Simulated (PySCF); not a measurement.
**C$_{5}$H$_{14}$BNSi$_{2}$ (SMILES CB(C)[SiH2]C[SiH2]CC#N): density, localisation and related maps**

```yaml
atoms:
  - { symbol: C, position_ang: [-2.7164, -0.7204, -0.6815] }
  - { symbol: B, position_ang: [-1.7111, 0.0776, 0.2313] }
  - { symbol: C, position_ang: [-1.6389, 1.6427, 0.0727] }
  - { symbol: Si, position_ang: [-0.5514, -0.8682, 1.5067] }
  - { symbol: C, position_ang: [0.8761, -1.7369, 0.5468] }
  - { symbol: Si, position_ang: [1.7200, -0.6948, -0.7857] }
  - { symbol: C, position_ang: [2.3912, 0.8915, 0.0675] }
  - { symbol: C, position_ang: [2.8045, 1.8433, -0.9075] }
  - { symbol: N, position_ang: [3.1158, 2.5916, -1.7166] }
  - { symbol: H, position_ang: [-2.3881, -1.7285, -0.9298] }
  - { symbol: H, position_ang: [-3.6502, -0.8380, -0.1264] }
  - { symbol: H, position_ang: [-2.9770, -0.2109, -1.6080] }
  - { symbol: H, position_ang: [-0.8245, 1.8723, -0.6193] }
  - { symbol: H, position_ang: [-2.5333, 2.0909, -0.3579] }
  - { symbol: H, position_ang: [-1.4057, 2.1728, 0.9950] }
  - { symbol: H, position_ang: [0.1150, -0.0207, 2.5224] }
  - { symbol: H, position_ang: [-1.1860, -1.9326, 2.3118] }
  - { symbol: H, position_ang: [1.6147, -2.0943, 1.2631] }
  - { symbol: H, position_ang: [0.4706, -2.6267, 0.0677] }
  - { symbol: H, position_ang: [0.7574, -0.2908, -1.8188] }
  - { symbol: H, position_ang: [2.8520, -1.3818, -1.4208] }
  - { symbol: H, position_ang: [3.2416, 0.6469, 0.7048] }
  - { symbol: H, position_ang: [1.6191, 1.3419, 0.6925] }
```

Geometry: GFN2-xTB.

These are results of PySCF 2.14.0, PBE0/pcSseg-1, SCF density, gas phase, non-relativistic, not measurements.

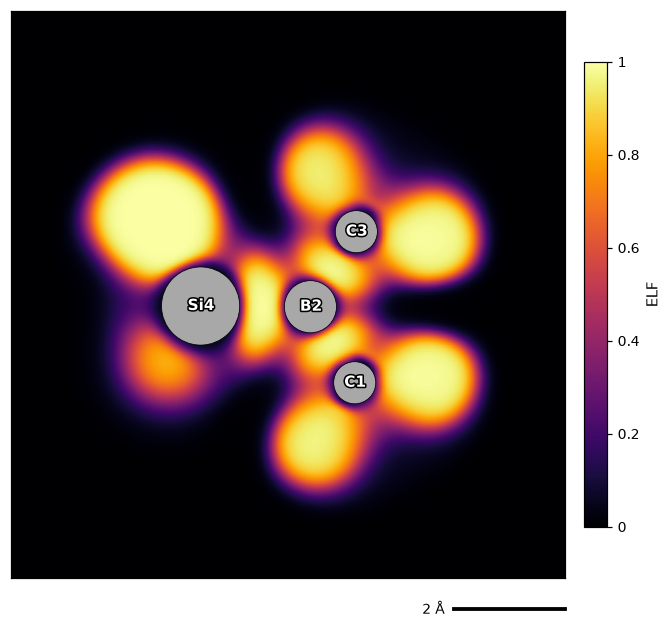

Figure 1. Electron localisation function on the plane of atoms C1, B2 and C3. Grey discs cover the atomic cores.

### What does the map show?

- Atoms in the plane: C, B and Si.
- C–B (1.57 Å): the ELF peaks at about 1 between the atoms, as expected for localised, covalent bonding.
- Si–B (1.97 Å): the ELF peaks at about 1 between the atoms (a shared electron pair).

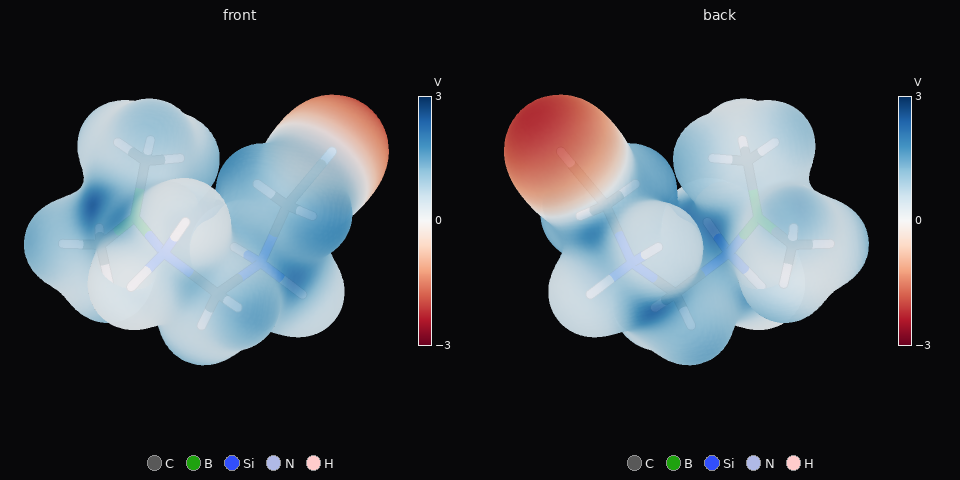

Figure 2. The molecular electrostatic potential painted on the density surface at 0.004 e/bohr³, seen from the front and from behind; the colour scale runs from red (negative) to blue (positive).

### Where is the surface potential most negative and most positive?

The most negative region (about −2.2 V) lies over N9, the most positive (about +2.2 V) over B2, Si4 and Si6. N9 is a likely acceptor of a hydrogen bond.

The PBE0/pcSseg-1 NMR shielding run behind this (23 atoms in its input) needed 64 s of wall time on one thread of Arm Neoverse V2, with a peak memory of 1.1 GiB. The host was shared, so the time is rough.
